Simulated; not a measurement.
# What other settings do to the phonons of TaInSe3 (model cell, started as cubic perovskite with Ta in the octahedra)

Which inputs matter for the phonons of TaInSe3 (model cell, started as cubic perovskite with Ta in the octahedra), and which break the run?

Method: DFT PBEsol, scalar-relativistic, plane waves, PAW.

The structure was built from a prototype and need not be the compound's stable phase.

## (1) Set-up

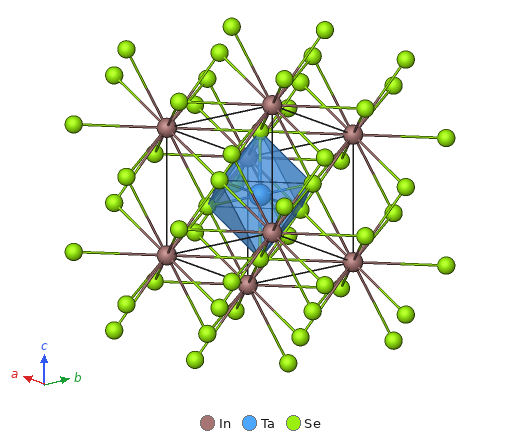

Start, viewed from a free direction; indium brown, tantalum blue, selenium green. Some periodic images of atoms are drawn too.

## (2) The dispersion

The cell comes from relaxations at this level that are not shown. Stability and thermal properties need the whole zone. Linear response on a 2×2×2 q mesh gives force constants as far as a supercell of that size would.

input.yaml

```yaml
crystal:
  lattice:
    - [5.019252156, 0.0, 0.0]
    - [0.0, 5.019252156, 0.0]
    - [0.0, 0.0, 5.019252156]
  atoms:
    - { symbol: In, position: [0.0, 0.0, 0.0] }
    - { symbol: Ta, position: [0.5, 0.5, 0.5] }
    - { symbol: Se, position: [0.5, 0.5, 0.0] }
    - { symbol: Se, position: [0.5, 0.0, 0.5] }
    - { symbol: Se, position: [0.0, 0.5, 0.5] }
kpoints:
  mp_grid: { grid: [6, 6, 6] }
hamiltonian:
  xc: pbesol
scf:
  occupations: { method: methfessel_paxton, width: 0.15 }
output:
  eigenvalues: true
phonons:
  method: dfpt
  qmesh: [2, 2, 2]
  temperatures: { t_max: 1000, t_step: 50 }
  qpath:
    path:
      - [[0.0, 0.0, 0.0], [0.0, 0.5, 0.0], [0.5, 0.5, 0.0], [0.0, 0.0, 0.0], [0.5, 0.5, 0.5], [0.0, 0.5, 0.0]]
      - [[0.5, 0.5, 0.5], [0.5, 0.5, 0.0]]
    npoints: 10
```

Command:

```
$ dft run input.yaml --threads 8 --pin off --max-ram 14336MiB --backend cpu --events-out ev --progress --plain --runs-dir out
```

Numbers of over 12 decimals in the logs are rounded to 6 here.

The log of the run:

```text
Engine: dft, aarch64-unknown-linux-gnu
Pseudopotentials: kind: paw
Pseudopotential: In, paw, valence charge 13, recommended cutoff 420 eV (normal), In.paw
Pseudopotential: Ta, paw, valence charge 13, recommended cutoff 420 eV (normal), Ta.paw
Pseudopotential: Se, paw, valence charge 16, recommended cutoff 420 eV (normal), Se.paw
Functional definition: PBEsol
  exchange = pbesol_x
  correlation = pbesol_c
Crystal: 5 atoms, lattice volume = 126.449 Å³
Basis set: ecut = 420 eV, 2517 PW (Γ), exchange–correlation on 72×72×72 points (8 copies of the dense FFT grid, shifted against one another)
Bands: 45, of which v1, the nominal top of the filled ones, is band 37 counted from 1 (36 counted from 0)
Symmetry: 48 space group operations
k-points: 20 of 216
Non-local potential: In, projectors of the file, l = 0: 2, l = 1: 2, l = 2: 2, l = 3: 2
Non-local potential: Ta, projectors of the file, l = 0: 3, l = 1: 2, l = 2: 2, l = 3: 1
Non-local potential: Se, projectors of the file, l = 0: 2, l = 1: 2, l = 2: 3, l = 3: 1
PAW form: soft (Blöchl's): semilocal exchange-correlation on the pseudo side does not see the compensation charge
PAW frozen core: In, regenerated for the run's functional, and the local potential with it (the file was generated under x = pbe(κ = 0.804, μ = 0.219515), c = pbe(β = 0.066725))
PAW frozen core: Ta, regenerated for the run's functional, and the local potential with it (the file was generated under x = pbe(κ = 0.804, μ = 0.219515), c = pbe(β = 0.066725))
PAW frozen core: Se, regenerated for the run's functional, and the local potential with it (the file was generated under x = pbe(κ = 0.804, μ = 0.219515), c = pbe(β = 0.066725))
PAW one-centre angular grid: In, 590 points (default); XC on 64 Gauss nodes
PAW one-centre angular grid: Ta, 590 points (default); XC on 64 Gauss nodes
PAW one-centre angular grid: Se, 590 points (default); XC on 64 Gauss nodes
Initial density: superposition of atomic densities (neutral atoms: chi_scale 0, normalization atom), corrected by the library's trained network
Initial wavefunctions: pseudopotential atomic-orbital guess
Functional: x = pbesol(κ = 0.804, μ = 0.123457), c = pbesol(β = 0.046)
SCF iter   1: F=—  HF=-31606.297952 eV  |F-HF|=—  |Δ(HF+E_count)|=         —  Δρ=3.77e-3  dr2=3.73e-2  ethr=1.77e-3  ⟨swp⟩=6.8  Hψ=3266  notcnv=0
preconditioner: auto → Resta (q_TF=auto, 2.495 Å⁻¹)  ε∞=4.5  [insulator: Δε(μ)=0.297 eV  Ē_g=10.562 eV  σ=0.150 eV  W_gap=0.93  n_scr=26 (ndim 8)  ℏωp=19.8 eV  f_vac=0.021  D(μ)=0.21/eV (n_scr^D=0)  ε∞_Penn≈4.5]
SCF iter   2: F=—  HF=-31606.290966 eV  |F-HF|=—  |Δ(HF+E_count)|=   6.99e-3  S|Δr|=    0.00e0  Δρ=1.81e-3  dr2=6.84e-3  ethr=5.05e-5  ⟨swp⟩=2.3  Hψ=1320  notcnv=0
SCF iter   3: F=—  HF=-31606.289206 eV  |F-HF|=—  |Δ(HF+E_count)|=   1.76e-3  S|Δr|=    0.00e0  Δρ=6.51e-4  dr2=1.32e-3  ethr=9.24e-6  ⟨swp⟩=2.0  Hψ=1073  notcnv=0  defer=3
SCF iter   4: F=—  HF=-31606.288929 eV  |F-HF|=—  |Δ(HF+E_count)|=   2.77e-4  S|Δr|=    0.00e0  Δρ=2.26e-4  dr2=1.07e-4  ethr=1.78e-6  ⟨swp⟩=2.0  Hψ=1063  notcnv=0  defer=3
SCF iter   5: F=—  HF=-31606.288914 eV  |F-HF|=—  |Δ(HF+E_count)|=   1.54e-5  S|Δr|=    0.00e0  Δρ=1.08e-4  dr2=1.38e-5  ethr=1.45e-7  ⟨swp⟩=2.0  Hψ=1576  notcnv=0  defer=3
SCF iter   6: F=—  HF=-31606.288919 eV  |F-HF|=—  |Δ(HF+E_count)|=   5.32e-6  S|Δr|=    0.00e0  Δρ=2.18e-5  dr2=5.23e-7  ethr=1.87e-8  ⟨swp⟩=2.9  Hψ=1648  notcnv=0  defer=3
SCF iter   7: F=—  HF=-31606.288916 eV  |F-HF|=—  |Δ(HF+E_count)|=   3.29e-6  S|Δr|=    0.00e0  Δρ=4.89e-6  dr2=2.47e-8  ethr=7.07e-10  ⟨swp⟩=2.0  Hψ=1212  notcnv=0  defer=3
SCF iter   8: F=—  HF=-31606.288916 eV  |F-HF|=—  |Δ(HF+E_count)|=   2.53e-8  S|Δr|=    0.00e0  Δρ=9.75e-7  dr2=1.35e-9  ethr=3.34e-11  ⟨swp⟩=2.0  Hψ=1224  notcnv=0  defer=3
SCF iter   9: F=—  HF=-31606.288916 eV  |F-HF|=—  |Δ(HF+E_count)|=  9.97e-10  S|Δr|=    0.00e0  Δρ=2.42e-7  dr2=9.58e-11  ethr=1.82e-12  ⟨swp⟩=2.0  Hψ=1585  notcnv=0  defer=3
SCF iter  10: F=—  HF=-31606.288916 eV  |F-HF|=—  |Δ(HF+E_count)|=  3.64e-11  S|Δr|=    0.00e0  Δρ=7.79e-8  dr2=1.07e-11  ethr=1.00e-12  ⟨swp⟩=10.3  Hψ=4478  notcnv=0
SCF iter  11: F=-31606.288916 eV  HF=-31606.288916 eV  |F-HF|=7.28e-12  |Δ(HF+E_count)|=    0.00e0  S|Δr|=    0.00e0  Δρ=1.58e-8  dr2=3.93e-13  ethr=1.00e-12  ⟨swp⟩=5.0  Hψ=3396  notcnv=0
SCF 1 converged in 11 iterations: F = -31606.288916 eV  dr2 = 3.93e-13
  greatest PAW one-centre occupation: 1.000 electrons in one spin orbital (limit 2), on the Se atom at site 3 (counted from 0), in its partial waves of l = 2
Initial density: read from a saved state, or passed on in memory by an earlier SCF of this step, an earlier step, the calling program or the single point that the run made first
iter 1 solved again at ethr=1.98e-7 eV; its pass at ethr=3.10e-3 eV (dr2=1.47e-4 eV) is discarded
SCF iter   1: F=—  HF=-31606.288915 eV  |F-HF|=—  |Δ(HF+E_count)|=         —  Δρ=4.59e-7  dr2=1.20e-10  ethr=1.98e-7  ⟨swp⟩=3.0  Hψ=5322  notcnv=0
eigensolver tolerance schedule: the retry pair's looser diagonalisation over-reported the residual by 1226704.17 of it (diagonalisation noise at an unbounded share of the residual, at the tolerance the schedule requests for it); recorded, not acted on — ethr = c·dr2/N_el stays at c = 1.0e-1
preconditioner: auto → Resta (q_TF=auto, 2.495 Å⁻¹)  ε∞=4.5  [insulator: Δε(μ)=0.296 eV  Ē_g=10.537 eV  σ=0.150 eV  W_gap=1.04  n_scr=26 (ndim 8)  ℏωp=19.8 eV  f_vac=0.020  D(μ)=-0.09/eV (n_scr^D=0)  ε∞_Penn≈4.5]
SCF iter   2: F=—  HF=-31606.288916 eV  |F-HF|=—  |Δ(HF+E_count)|=   7.84e-7  S|Δr|=    0.00e0  Δρ=2.30e-7  dr2=5.73e-11  ethr=1.00e-12  ⟨swp⟩=3.9  Hψ=2457  notcnv=0
SCF iter   3: F=—  HF=-31606.288916 eV  |F-HF|=—  |Δ(HF+E_count)|=  2.18e-11  S|Δr|=    0.00e0  Δρ=1.46e-7  dr2=1.27e-11  ethr=1.00e-12  ⟨swp⟩=1.0  Hψ=900  notcnv=0
SCF iter   4: F=-31606.288916 eV  HF=-31606.288916 eV  |F-HF|=7.28e-12  |Δ(HF+E_count)|=  7.28e-12  S|Δr|=    0.00e0  Δρ=1.01e-7  dr2=5.72e-12  ethr=1.00e-12  ⟨swp⟩=3.1  Hψ=1975  notcnv=0
SCF 2 converged in 4 iterations: F = -31606.288916 eV  dr2 = 5.72e-12
phonons: the bands overlap, so this run is a metal and interpolates without the dipole-dipole term. If the crystal is really an insulator or semiconductor, its LO-TO splitting is missing
NSCF: frozen V_eff on 20 k-points
NSCF: frozen V_eff on 64 k-points
DFPT response loops at q = (0, 0, 0) (fractional): preconditioner auto → Kerker (q_TF=auto, 2.495 Å⁻¹) (partly filled bands, converged f_vac=0.020); β = 1.00, the filter's whole step (`scf.mixing.beta` (0.50) is not read by the response loops under this deck's `scf.mixing.preconditioner`; to damp them name `kerker` or `kerker_dos`, under which they read `scf.mixing.beta`, and type it under 1.00, their step now; both keys bind the ground state too); Broyden in place of MSR1
NSCF: frozen V_eff on 128 k-points
DFPT response loops at q = (0, 0, -0.5) (fractional): mixed as the last ones told, above
NSCF: frozen V_eff on 128 k-points
DFPT response loops at q = (0, -0.5, -0.5) (fractional): mixed as the last ones told, above
NSCF: frozen V_eff on 128 k-points
DFPT response loops at q = (-0.5, -0.5, -0.5) (fractional): mixed as the last ones told, above
SCF converged after 11 iterations
Stability not checked: this state was not tested for a lower state beside it, because cold or Methfessel-Paxton smearing, or corrected tetrahedra, fill the levels in a way that the test cannot read (fill_not_monotonic; see scf.lower_state_search)
Free energy (F): -31606.288916 eV
Harris-Foulkes:  -31606.288916 eV  (|F-HF|=7.28e-12)
Internal energy: -31606.296040 eV  (E = F + TS)
E sigma→0 (E₀):  -31606.290697 eV
Entropy (-TS):   0.007124 eV (1.425 meV/atom)
Fermi energy:    9.195485 eV
Step filling:    the computed levels leave a gap of 0.2962 eV = 2.0 smearing widths at the electron count; against every level under it full and every level over it empty, smearing changes F+E_penalty+E_count by +1.807 meV and its σ→0 estimate by +0.026 meV
--- Per-component energies (eV) ---
  E_band       = -1374.841015
  E_kinetic    = 961.016578
  E_local      = -9597.017786  (includes V_loc(G=0)·N_el)
  E_nonlocal   = -1395.210894
  E_hartree    = 4503.994050
  E_xc         = -740.930590
  E_vxc        = -598.025795  (∫ρ·V_xc dr)
  E_paw        = -17953.431845  (= ΣΔE_a)
  E_vpaw       = 246.410396  (= ΣTr[D̂ρ^β])
  E_aug_tail   = -0.001649  (compensation charges beyond the density's cutoff)
  E_ewald      = -7388.188805
  E_core_change = 3.474900  (= ΣΔE_core)
  E_smearing   = 0.007124  (= −TS)
  E_closure    = -0.000000  (closes the sum)
  Σ components = -31606.288916   (vs F -31606.288916, Δ=0.00e0)
--- Band table (eV; the first three rows and the last of 20) ---
  k-point 0: bands = [... 33 lower, 7.8725, 8.3767, 8.3767, 8.3767, 8.3920, 8.3920, 8.3920, 10.7157, ... 4 higher]
  k-point 1: bands = [... 33 lower, 7.7335, 7.8138, 8.2466, 8.2466, 8.3873, 9.4599, 9.4599, 10.7262, ... 4 higher]
  k-point 2: bands = [... 33 lower, 7.4860, 8.3093, 8.3280, 8.3280, 8.4088, 10.5404, 10.5404, 10.7417, ... 4 higher]
  k-point 19: bands = [... 33 lower, 5.4114, 9.3707, 9.3707, 9.3707, 10.8226, 10.8226, 10.8226, 14.7938, ... 4 higher]
--- Phonons (Γ-DFPT): 4 representative perturbations + reference (Σ response iterations 12) ---
  ASR residual: 1.017e-4 → 0.000e0 eV/Å²; symmetrization residual: 4.311e-5 eV/Å²
  ASR residual per site (eV/Å²): 2.45e-5 1.02e-4 2.84e-5 2.84e-5 2.84e-5
  Γ frequencies (cm⁻¹): -31.20 -31.20 -31.20 0.00 0.00 0.00 51.57 51.57 51.57 59.30 59.30 59.30 225.01 225.01 225.01
--- Phonons (arbitrary-q DFPT): 4 irreducible q on the 2×2×2 mesh ---
  q = [0.0000, 0.0000, 0.0000] (star 1, of the zone-centre solve; hermiticity 7.22e-6, symmetrization 9.32e-12): -31.20 -31.20 -31.20 -0.00 -0.00 0.00 51.57 51.57 51.57 59.30 59.30 59.30 225.01 225.01 225.01
  q = [0.0000, 0.0000, -0.5000] (star 3, 9 solved perturbations in 504 linear systems a pass and spin channel, the states on 64 of 216 k-point pairs; hermiticity 1.26e-6, symmetrization 2.68e-12): -19.84 -19.84 18.37 18.37 40.68 49.09 49.09 74.61 79.43 79.43 83.27 145.46 223.57 223.57 267.16
  q = [0.0000, -0.5000, -0.5000] (star 3, 9 solved perturbations in 504 linear systems a pass and spin channel, the states on 64 of 216 k-point pairs; hermiticity 7.27e-6, symmetrization 3.57e-13): -71.42 -26.86 -26.86 -8.76 -5.91 75.00 75.00 75.59 75.59 121.57 147.30 147.30 160.75 220.59 283.25
  q = [-0.5000, -0.5000, -0.5000] (star 1, 4 solved perturbations in 184 linear systems a pass and spin channel, the states on 64 of 216 k-point pairs; hermiticity 6.93e-8, symmetrization 7.64e-12): -70.01 -70.01 -70.01 -19.91 -19.91 -19.91 106.80 106.80 116.57 116.57 116.57 146.69 146.69 146.69 299.46
  sum rule: each row above includes the acoustic sum rule's correction from the zone centre's row sums; it moved no ω² by more than (0.39 cm⁻¹)²
  mesh force constants: q→R imaginary residual 4.34e-18; ASR residual 1.017e-4 → 0.000e0 eV/Å²; symmetrization residual 1.421e-14 eV/Å²
  interpolated dispersion: 62 rows × 15 modes
  density of states and harmonic sums: on the 12×12×12 q-mesh, interpolated from the force constants of a 2×2×2 supercell (no non-analytic term)
  largest difference from the sums on the solved wave vectors: F 9.50e-2 eV, S 1.23e-4 and C_V 2.81e-5 eV/K
  zero-point energy: 0.082107 eV/cell   skipped modes (ω ≤ 0): 326, of them read as no rigid motion or as one in doubt: 323 (3.802e0 modes/cell left out, lowest -71.42 cm⁻¹)   left out of the sums: 2.54e-1 of the cell's modes: C_V's classical limit lies that fraction below 3 k_B per atom; for a crystal, a wire or a layer, F and S can be off by more, and a phonons.interpolated_qmesh denser along its periods is the remedy for the sampling
```

Wall time 6.8 min (8 threads of Arm Neoverse N1, shared host); peak memory 1.5 GiB.

Numbers from this step:

```
volume per atom                                         : 25.29 Å³
gap on the k-mesh                                       : 0 eV
sum-rule residual before enforcement                    : 1.02e-4 eV/Å²
lowest frequency on the path                            : -71.42 cm⁻¹
point group                                             : m-3m
highest frequency on the path or at a solved wavevector : 299.5 cm⁻¹
highest optical mode at the zone centre (no LO-TO term) : 225.0 cm⁻¹
lowest optical zone-centre mode                         : -31.2 cm⁻¹
lowest mode on the q mesh (acoustic modes at Γ apart)   : -71.42 cm⁻¹
```

Frequencies (cm⁻¹) solved at each irreducible wavevector; negative means imaginary. Frequencies by wavevector, by row:

| q in reciprocal lattice units | star | mode 1 | mode 2 | mode 3 | mode 4 | mode 13 | mode 14 | mode 15 |
| --- | --- | --- | --- | --- | --- | --- | --- | --- |
| 0 0 0 | 1 | -31.2 | -31.2 | -31.2 | 0 | 225 | 225 | 225 |
| 0 0 -0.5 | 3 | -19.8 | -19.8 | 18.4 | 18.4 | 223.6 | 223.6 | 267.2 |
| 0 -0.5 -0.5 | 3 | -71.4 | -26.9 | -26.9 | -8.8 | 160.8 | 220.6 | 283.2 |
| -0.5 -0.5 -0.5 | 1 | -70 | -70 | -70 | -19.9 | 146.7 | 146.7 | 299.5 |

Symmetry leaves 4 wavevectors to solve. The lowest mode among them, the acoustic zeros apart, lies at q = (0, -0.5, -0.5) and is imaginary, 71.4i cm⁻¹, so the energy falls along it.

(Part 1 of 2 ends here.)

[Logs are printed without paths, hosts, clocks, repeated set-up lines and the standing remarks that a program may print on its own settings, such as how far it seeks lower states.]

[Hosts, paths, dates, database ids (printed as entryN), source tags and the programs' standing remarks are cut or masked in the printed files.]
